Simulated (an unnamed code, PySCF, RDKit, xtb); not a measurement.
# Which structure has the formula [Si3H3F2]+?, part 3 of 3

Given the formula [Si3H3F2]+ (charge +1) and nothing else, which arrangement of the atoms is the most stable in the gas at 298.15 K, and what are its properties?

xtb, the unnamed code and PySCF; isolated molecules. The steps go on from the part before.

## 14. Density, orbitals and dipole (PBE0/def2-TZVPD)

input.yaml reads:

```yaml
crystal:
  periodic: [false, false, false]
  atoms:
    - symbol: F
      position_ang: [2.530897, -0.009468, 2.039957]
    - symbol: F
      position_ang: [-2.231889, 0.110162, 0.988017]
    - symbol: Si
      position_ang: [2.175706, -0.041907, 0.487531]
    - symbol: Si
      position_ang: [0.528198, -1.429312, -0.215474]
    - symbol: Si
      position_ang: [-0.772136, -0.408132, 1.330482]
    - symbol: H
      position_ang: [3.211825, 0.680433, -0.285463]
    - symbol: H
      position_ang: [0.126895, -0.780383, -1.500029]
    - symbol: H
      position_ang: [-0.542339, -0.378286, 2.792029]
basis:
  gaussian:
    orbitals: def2-TZVPD
output: {forces: true, orbitals: {seedname: orbitals}}
total_charge: 1
hamiltonian:
  xc: pbe0
```

On the command line:

```sh
$ dft run input.yaml --threads 1 --pin off --max-ram 2610MiB --events-out events.jsonl --progress --plain --runs-dir runs
```

Output (excerpt; [...] marks lines left out):

```text
Warning: RAYON_NUM_THREADS=1 ignored (pool sized by the plan → 1); use --threads N
Functional definition: PBE0
  name "PBE0"
[...]
1435 factors; their error is unknown
[...]
mean field -29097.27315075 eV, -1069.3050654499 hartree, gradient 2.7e-5 eV, S^2 0.000000; 0 other end points of the search recorded, 0 dependent functions left out
[...]
reference -29097.27319296 eV, -1069.3050670010 hartree; 31, 31 occupied and 205, 205 virtual orbitals, 1435 factors
[...]
Atom 3 at     0.528198    -1.429312    -0.215474 Å, force    -0.000506     0.171388     0.199292 eV/Å
Atom 4 at    -0.772136    -0.408132     1.330482 Å, force    -0.515378     0.211562    -0.318036 eV/Å
Atom 5 at     3.211825     0.680433    -0.285463 Å, force    -0.040248     0.007904     0.040312 eV/Å
Atom 6 at     0.126895    -0.780383    -1.500029 Å, force     0.013480     0.032073     0.005935 eV/Å
Atom 7 at    -0.542339    -0.378286     2.792029 Å, force    -0.029506     0.023894    -0.040829 eV/Å
Dipole moment:     0.335528    -0.107250    -0.311999 e Å
```

It took 35 s on 1 thread of AMD EPYC (Zen 3), shared host; peak memory 0.68 GiB.

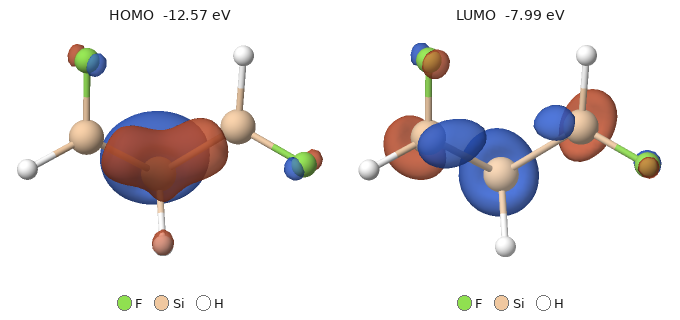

Frontier orbitals of this run, surfaces at ±0.2 Å^-3/2.

## 15. Frequencies after a tight-binding relaxation (GFN2-xTB)

start.xyz reads:

```xyz
8
c732c
F      2.530897    -0.009468     2.039957
F     -2.231889     0.110162     0.988017
Si     2.175706    -0.041907     0.487531
Si     0.528198    -1.429312    -0.215474
Si    -0.772136    -0.408132     1.330482
H      3.211825     0.680433    -0.285463
H      0.126895    -0.780383    -1.500029
H     -0.542339    -0.378286     2.792029
```

On the command line:

```sh
$ xtb start.xyz --gfn 2 --ohess tight --chrg 1
```

Output (excerpt; [...] marks lines left out):

```text
[...]
         ::                     SUMMARY                     ::
         :::::::::::::::::::::::::::::::::::::::::::::::::::::
         :: total energy             -15.840547320904 Eh    ::
         :: gradient norm              0.000584802373 Eh/a0 ::
         :: HOMO-LUMO gap              1.958915188029 eV    ::
         ::.................................................::
         :: SCC energy               -15.903150838639 Eh    ::
         :: -> isotropic ES            0.126181584435 Eh    ::
         :: -> anisotropic ES         -0.018839628681 Eh    ::
         :: -> anisotropic XC         -0.034807620206 Eh    ::
         :: -> dispersion             -0.005652520970 Eh    ::
         :: repulsion energy           0.062603517735 Eh    ::
         :: add. restraining           0.000000000000 Eh    ::
         :: total charge               1.000000000000 e     ::
         :::::::::::::::::::::::::::::::::::::::::::::::::::::
[...]
          | TOTAL ENERGY              -15.840547320902 Eh   |
          | TOTAL ENTHALPY            -15.801630659878 Eh   |
          | TOTAL FREE ENERGY         -15.845091580340 Eh   |
          | GRADIENT NORM               0.000584791620 Eh/α |
[...]
```

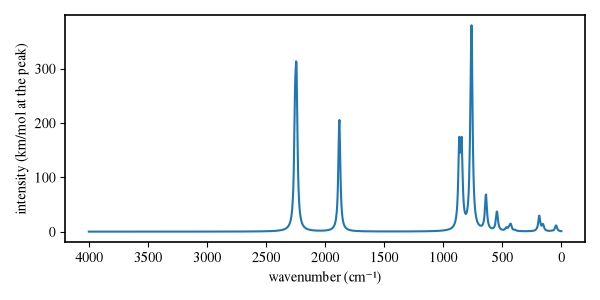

Harmonic infrared spectrum, unscaled, lines broadened by 10 cm⁻¹.

## 16. Electronic excitations (TD-PBE0/def2-SVPD)

An in-house driver calls PySCF's response routines at TD-PBE0/def2-SVPD; it has no typed input.

Output:

```text
coarse grid: 8904 points
cycle   1  E = -1068.5236198739  dE =  5.925e-01  |g| = 6.893e-01  |ddm| = 3.131e+00
cycle   2  E = -1068.3339485848  dE =  1.897e-01  |g| = 1.275e+00  |ddm| = 1.817e+00
cycle   3  E = -1068.6263553846  dE = -2.924e-01  |g| = 7.950e-02  |ddm| = 1.045e+00
cycle   4  E = -1068.6274053965  dE = -1.050e-03  |g| = 3.924e-02  |ddm| = 1.982e-01
cycle   5  E = -1068.6279486780  dE = -5.433e-04  |g| = 1.373e-02  |ddm| = 1.052e-01
cycle   6  E = -1068.6280351322  dE = -8.645e-05  |g| = 2.578e-03  |ddm| = 3.562e-02
cycle   7  E = -1068.6280376491  dE = -2.517e-06  |g| = 8.249e-04  |ddm| = 6.263e-03
final grid: 75104 points
cycle   8  E = -1068.7588523603  dE = -7.626e-06  |g| = 1.453e-03  |ddm| = 2.349e-02
cycle   9  E = -1068.7588518337  dE =  5.266e-07  |g| = 2.268e-03  |ddm| = 3.556e-03
cycle  10  E = -1068.7588527871  dE = -9.534e-07  |g| = 1.149e-04  |ddm| = 1.981e-03
cycle  11  E = -1068.7588527891  dE = -2.010e-09  |g| = 5.284e-05  |ddm| = 2.658e-04
cycle  12  E = -1068.7588527902  dE = -1.047e-09  |g| = 1.706e-05  |ddm| = 1.322e-04
cycle  13  E = -1068.7588527903  dE = -1.246e-10  |g| = 3.087e-06  |ddm| = 3.901e-05
converged SCF energy = -1068.7588527903

Static polarisability (au): isotropic 83.300, principal 61.986 85.551 102.363

Singlet excitations
state   eV       nm        f      main configurations
  1   3.9701    312.3   0.07537   H->L 0.87, H->L+2 0.08
  2   4.2272    293.3   0.07303   H->L+1 0.66, H-1->L 0.31
  3   4.8934    253.4   0.10329   H-1->L 0.56, H->L+1 0.22, H->L+2 0.09
  4   4.9781    249.1   0.04448   H->L+2 0.42, H-1->L+1 0.39
  5   5.1727    239.7   0.06164   H-1->L+1 0.49, H->L+2 0.38
  6   5.5732    222.5   0.00239   H-2->L 0.89
  7   5.6989    217.6   0.01464   H->L+3 0.92
  8   6.0983    203.3   0.01370   H-2->L+1 0.85, H->L+4 0.09

Triplet excitations (Tamm-Dancoff, eV): 2.3156 3.0553 4.0506
```

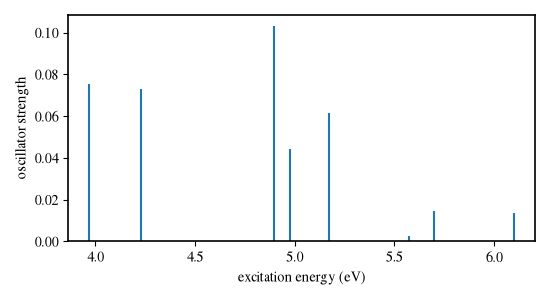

Vertical excitations as sticks.

The roots found:

| excited state | energy (eV) | strength |
| --- | --- | --- |
| 1 | 3.970 | 0.0754 |
| 2 | 4.227 | 0.0730 |
| 3 | 4.893 | 0.1033 |
| 4 | 4.978 | 0.0445 |
| 5 | 5.173 | 0.0616 |
| 6 | 5.573 | 0.0024 |
| 7 | 5.699 | 0.0146 |
| 8 | 6.098 | 0.0137 |

## 17. NMR shieldings (GIAO PBE0/pcSseg-1)

An in-house driver calls PySCF's response routines at GIAO PBE0/pcSseg-1; it has no typed input.

Output:

```text
coarse grid: 8904 points
cycle   1  E = -1068.9626283619  dE =  6.300e-01  |g| = 7.614e-01  |ddm| = 2.674e+00
cycle   2  E = -1068.7402476020  dE =  2.224e-01  |g| = 1.421e+00  |ddm| = 1.626e+00
cycle   3  E = -1069.0758573683  dE = -3.356e-01  |g| = 9.180e-02  |ddm| = 1.040e+00
cycle   4  E = -1069.0771152851  dE = -1.258e-03  |g| = 4.778e-02  |ddm| = 1.725e-01
cycle   5  E = -1069.0778228088  dE = -7.075e-04  |g| = 1.626e-02  |ddm| = 1.002e-01
cycle   6  E = -1069.0779256535  dE = -1.028e-04  |g| = 2.920e-03  |ddm| = 3.218e-02
cycle   7  E = -1069.0779281737  dE = -2.520e-06  |g| = 1.378e-03  |ddm| = 5.418e-03
final grid: 75104 points
cycle   8  E = -1069.1160287883  dE = -1.577e-05  |g| = 2.705e-03  |ddm| = 8.439e-03
cycle   9  E = -1069.1160277443  dE =  1.044e-06  |g| = 3.478e-03  |ddm| = 4.605e-03
cycle  10  E = -1069.1160297121  dE = -1.968e-06  |g| = 5.577e-04  |ddm| = 3.076e-03
cycle  11  E = -1069.1160297560  dE = -4.384e-08  |g| = 8.490e-05  |ddm| = 5.272e-04
cycle  12  E = -1069.1160297583  dE = -2.336e-09  |g| = 3.640e-05  |ddm| = 1.975e-04
cycle  13  E = -1069.1160297588  dE = -5.011e-10  |g| = 1.205e-05  |ddm| = 7.090e-05
converged SCF energy = -1069.1160297588

GIAO shielding tensors (ppm)
atom      isotropic    diamagn.    paramagn.     s11        s22        s33       span
  0 F      215.273     467.189    -251.916     30.676    191.347    423.796    393.120
  1 F      197.863     467.149    -269.286     -4.678    195.186    403.081    407.759
  2 Si      76.665     877.931    -801.266   -328.211    216.350    341.855    670.066
  3 Si     430.178     879.943    -449.765    358.672    420.181    511.681    153.009
  4 Si     103.783     877.540    -773.757   -239.612    222.921    328.040    567.653
  5 H       23.109      26.234      -3.125     19.437     20.533     29.358      9.921
  6 H       26.643      28.224      -1.582     23.085     23.842     33.001      9.916
  7 H       23.645      26.449      -2.804     20.358     21.330     29.246      8.888
```

Isotropic shieldings (absolute, not shifts):

| atoms | shielding (ppm) |
| --- | --- |
| F1 | 215.3 |
| F2 | 197.9 |
| Si3 | 76.7 |
| Si4 | 430.2 |
| Si5 | 103.8 |
| H6 | 23.11 |
| H7 | 26.64 |
| H8 | 23.64 |

## 18. One electron fewer at the same geometry (PBE0/def2-TZVPD)

input.yaml reads:

```yaml
basis:
  gaussian: {orbitals: def2-TZVPD}
crystal:
  periodic: [false, false, false]
  atoms:
    - {symbol: F, position_ang: [2.530897, -0.009468, 2.039957]}
    - {symbol: F, position_ang: [-2.231889, 0.110162, 0.988017]}
    - {symbol: Si, position_ang: [2.175706, -0.041907, 0.487531]}
    - {symbol: Si, position_ang: [0.528198, -1.429312, -0.215474]}
    - {symbol: Si, position_ang: [-0.772136, -0.408132, 1.330482]}
    - {symbol: H, position_ang: [3.211825, 0.680433, -0.285463]}
    - {symbol: H, position_ang: [0.126895, -0.780383, -1.500029]}
    - {symbol: H, position_ang: [-0.542339, -0.378286, 2.792029]}
total_charge: 2
magnetization: {spin_polarized: true, initial_magnetization: 1}
hamiltonian: {xc: {name: PBE0}}
```

On the command line:

```sh
$ dft run input.yaml --threads 1 --pin off --max-ram 2610MiB --events-out events.jsonl --progress --plain --runs-dir runs
```

Output (excerpt; [...] marks lines left out):

```text
Warning: RAYON_NUM_THREADS=1 ignored (pool sized by the plan → 1); use --threads N
Functional definition: PBE0
  name "PBE0"
[...]
1435 factors; their error is unknown
[...]
mean field -29082.83256632 eV, -1068.7743837603 hartree, gradient 8.1e-6 eV, S^2 0.757734; 0 other end points of the search recorded, 0 dependent functions left out
reference -29082.83260696 eV, -1068.7743852537 hartree; 31, 30 occupied and 205, 206 virtual orbitals, 1435 factors
Total energy: -29082.83260696 eV, -1068.7743852537 hartree
```

Run time: 60 s. Hardware: 1 thread of AMD EPYC (Zen 3), shared host; peak memory 0.82 GiB.

Difference from the parent: 14.44 eV.

## 19. One electron more at the same geometry (PBE0/def2-TZVPD)

input.yaml, as its differences from that of step 18:

```diff
@@ -1,3 +1 @@
-basis:
-  gaussian: {orbitals: def2-TZVPD}
 crystal:
@@ -13,4 +11,6 @@
     - {symbol: H, position_ang: [-0.542339, -0.378286, 2.792029]}
-total_charge: 2
+basis:
+  gaussian: {orbitals: def2-TZVPD}
 magnetization: {spin_polarized: true, initial_magnetization: 1}
-hamiltonian: {xc: {name: PBE0}}
+hamiltonian: {xc: pbe0}
+scf: {lower_state_search: "off"}
```

On the command line:

```sh
$ dft run input.yaml --threads 1 --pin off --max-ram 2610MiB --events-out events.jsonl --progress --plain --runs-dir runs
```

Output (excerpt; [...] marks lines left out):

```text
Warning: RAYON_NUM_THREADS=1 ignored (pool sized by the plan → 1); use --threads N
Functional definition: PBE0
  name "PBE0"
[...]
1435 factors; their error is unknown
[...]
mean field -29103.54035091 eV, -1069.5353808079 hartree, gradient 9.3e-6 eV, S^2 0.763110; 0 other end points of the search recorded, 0 dependent functions left out
reference -29103.54039725 eV, -1069.5353825108 hartree; 32, 31 occupied and 204, 205 virtual orbitals, 1435 factors
Total energy: -29103.54039725 eV, -1069.5353825108 hartree
Checks for a lower state left out: stability, starts, cluster_reference, orbital_swaps, neighbouring_geometries, increment
```

It took 45 s on 1 thread of AMD EPYC (Zen 3), shared host; peak memory 0.73 GiB.

Parent less the species with the added electron: 6.27 eV.

## 20. The triplet at the same geometry (PBE0/def2-TZVPD)

input.yaml reads:

```yaml
crystal:
  periodic: [false, false, false]
  atoms:
    - symbol: F
      position_ang: [2.530897, -0.009468, 2.039957]
    - symbol: F
      position_ang: [-2.231889, 0.110162, 0.988017]
    - symbol: Si
      position_ang: [2.175706, -0.041907, 0.487531]
    - symbol: Si
      position_ang: [0.528198, -1.429312, -0.215474]
    - symbol: Si
      position_ang: [-0.772136, -0.408132, 1.330482]
    - symbol: H
      position_ang: [3.211825, 0.680433, -0.285463]
    - symbol: H
      position_ang: [0.126895, -0.780383, -1.500029]
    - symbol: H
      position_ang: [-0.542339, -0.378286, 2.792029]
basis:
  gaussian:
    orbitals: def2-TZVPD
total_charge: 1
magnetization:
  spin_polarized: true
  initial_magnetization: 2
hamiltonian:
  xc: {name: PBE0}
```

On the command line:

```sh
$ dft run input.yaml --threads 1 --pin off --max-ram 2610MiB --events-out events.jsonl --progress --plain --runs-dir runs
```

Output (excerpt; [...] marks lines left out):

```text
Warning: RAYON_NUM_THREADS=1 ignored (pool sized by the plan → 1); use --threads N
Functional definition: PBE0
  name "PBE0"
[...]
1435 factors; their error is unknown
[...]
mean field -29095.00778693 eV, -1069.2218148650 hartree, gradient 2.2e-5 eV, S^2 2.007554; 2 other end points of the search recorded, 0 dependent functions left out
reference -29095.00783213 eV, -1069.2218165260 hartree; 32, 30 occupied and 204, 206 virtual orbitals, 1435 factors
Total energy: -29095.00783213 eV, -1069.2218165260 hartree
```

It took 78 s on 1 thread of AMD EPYC (Zen 3), shared host; peak memory 0.83 GiB.

It lies 2.27 eV above the singlet.

## 21. Summary of results

This closing draws on all 3 parts.

| quantity | value |
| --- | --- |
| lowest structure found | [F][SiH][SiH][SiH][F] ‡, singlet, C1 |
| next finalist | [F][Si][Si]([F])[SiH3] ‡, singlet, 6.4 kcal/mol higher in G |
| share at equilibrium, among the finalists | 100.0 % |
| funnel | 65 starts, 55 minima at GFN2-xTB, 20 screening runs, 1 rescued, 3 relaxed, 3 ranked |
| harmonic wavenumbers, lowest and highest (B3LYP/6-31G*) | 34 and 2314 cm⁻¹ |
| rotational constants, same geometry | 0.1379, 0.04519, 0.03698 cm⁻¹ |
| HOMO energy (PBE0/def2-TZVPD) | -12.57 eV |
| LUMO energy (PBE0/def2-TZVPD) | -7.99 eV |
| HOMO–LUMO gap (PBE0/def2-TZVPD) | 4.58 eV |
| lowest excitation (TD-PBE0/def2-SVPD) | 3.97 eV (f = 0.075) |
| strongest of the states computed, same level | 4.89 eV (f = 0.103) |
| lowest triplet excitation, same level, Tamm-Dancoff | 2.32 eV |
| vertical ionisation energy | 14.44 eV |
| vertical recombination energy (electron added) | 6.27 eV |
| vertical triplet less singlet | +2.27 eV |

The search ends on `[F][SiH][SiH][SiH][F]` ‡. The margin of 6.4 kcal/mol over the next finalist is beyond the usual error of the last level; it says nothing of structures that weren't ranked. B3LYP/6-31G* and MP2/def2-SVP already put its bonding pattern lowest among the structures in one piece; r2SCAN-D4/def2-SVP favours the singlet F[Si+]1[SiH2][Si@@H]1F; HF/def2-SVP favours the singlet [F][Si][Si]([F])[SiH3] ‡. 20 minima inside the window were never screened. The search is not exhaustive (a finite list of starts, one conformer a finalist), so a lower isomer can't be ruled out. Patterns outside the rules of the enumeration were met only by chance.

‡ marks the bonded skeleton alone, with all bonds drawn single: no Lewis structure was assigned that passes a check against the bond lengths.
